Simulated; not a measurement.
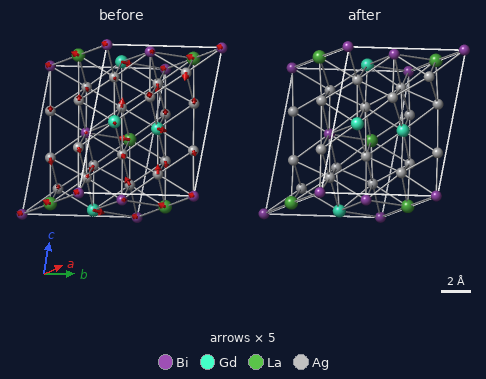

The structure of solid La₂Gd₃Ag₁₆Bi₃ (a generated structure, set up in P1) before (left) and after (right) a relaxation, at one scale. The red arrows give the displacements (the part carried along by the change of the cell is left out), 5 times their true length.

Style: ball-and-stick. Shown: the cell of the calculation, from a free direction.

The calculation used DFT PBE, scalar-relativistic, plane waves, PAW. (plane-wave cutoff 420 eV; k-point mesh 4 × 4 × 4; occupations gaussian; smearing width 0.05 eV; collinear spin; cell and atoms relaxed; force threshold 0.03 eV/Å; at most 45 steps)

**What changed between the two?**

The run was cut off at its time limit before the relaxation converged, so the last structure is only a point on the way. A Gd atom moves most relative to the cell: 0.20 Å roughly along [−1 2 0]. Largest moves by element: Gd 0.20 Å, La 0.20 Å, Ag 0.16 Å, Bi 0.11 Å. The volume changes by −1.1 %, with a 7.390 → 7.301 Å (−1.2 %), b 8.262 → 8.378 Å (+1.4 %), c 10.789 → 10.615 Å (−1.6 %), β 70.0° → 69.5°, γ 63.4° → 64.2°. Some distances before and after: Ag–Gd 3.361 → 3.129 Å, Ag–Ag 3.436 → 3.662 Å, Bi–Gd 3.733 → 3.511 Å, Ag–La 3.367 → 3.152 Å. After 1 geometry step the energy has fallen by 34.1 meV per atom. Largest force component: 0.66 eV/Å at the start, 0.39 eV/Å at the end. Pressure: −0.51 GPa at the start and −0.07 GPa at the end. The run took 18 min on 8 threads of Arm Neoverse V2, on a shared host, peak memory 10 GiB.
